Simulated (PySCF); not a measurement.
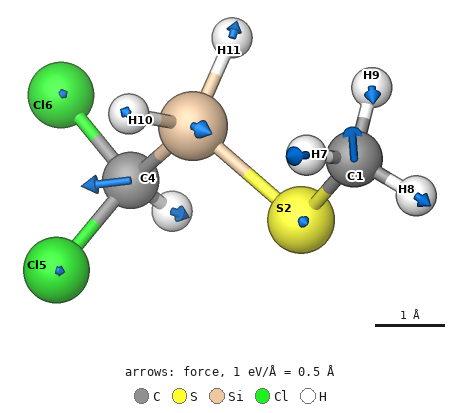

Starting geometry of C$_{2}$H$_{6}$Cl$_{2}$SSi with the computed forces as blue arrows. The picture is a ball-and-stick view, seen from a free direction.

The start comes from GFN2-xTB. Its atoms were then displaced at random by about 0.01 Å.

Theory: PBE0-D3(BJ)/def2-SVP geometry optimisation, gas phase (PySCF). 

What follows when this structure is relaxed?

It isn't relaxed: the largest force vector, on a C atom, is 2.04 eV/Å. The final displacements have little in common with the starting forces (cosine between the two patterns 0.05). After 13 geometry steps the energy has fallen by 13.5 kJ/mol. The S atom moves most after the best rigid fit: 0.46 Å. Largest moves by element: S 0.46 Å, H 0.44 Å, Cl 0.43 Å, Si 0.15 Å, C 0.08 Å. Near-neighbour distances that change, for instance: C–Si 1.862 → 1.902 Å, C–H 1.067 → 1.099 Å, H–Si 1.464 → 1.494 Å, C–S 1.845 → 1.825 Å. Bond angles that change, for instance: Si–C–H 117.3° → 112.7°, H–C–H 112.6° → 108.5°, Cl–C–Cl 108.4° → 112.2°. Among other motions, groups turn about S–Si by about 20°.

Time and hardware: the PBE0-D3(BJ)/def2-SVP geometry optimisation behind this (12 atoms in its input) took 1.9 min on one thread of Arm Neoverse V1, with a peak memory of 0.55 GiB. The host was shared, so the time is rough.
